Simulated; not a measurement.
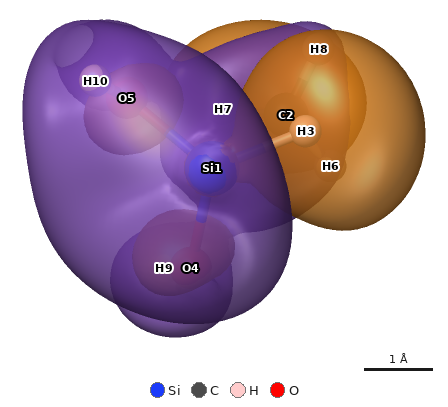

The picture shows: H3O2Si···CH3. The LUMO at ±0.05 Å⁻³ᐟ² (orange and purple are the two phases), seen at a tilt.

A transition-state structure; geometry: PBE0-D4/def2-TZVP.

Method: RKS PBE0-D4/def2-TZVPP.

```xyz
10

Si   -0.5711    0.8866   -0.0101
C     0.7554   -0.6727    0.7192
H     0.2605    0.7546    1.2273
O    -1.9055   -0.0655   -0.1429
O     0.2356    0.9920   -1.4564
H     0.2564   -1.3255    1.4328
H     0.7781   -1.1055   -0.2884
H     1.7773   -0.4442    1.0213
H    -1.8063   -0.8808   -0.6433
H     0.2196    1.8610   -1.8595
```

> Where does this orbital lie, and at what energy?

Its weight (Hirshfeld) is mainly on Si1 (about 45 %), H3 (about 15 %), C2 (about 15 %) and O5 (about 5 %). Its energy is −1.08 eV.

The PBE0-D4/def2-TZVPP run behind this (10 atoms in its input) took 2 s (wall time) on 4 threads of Arm Neoverse V1. The host was shared, so the time is rough. The program was a development build.
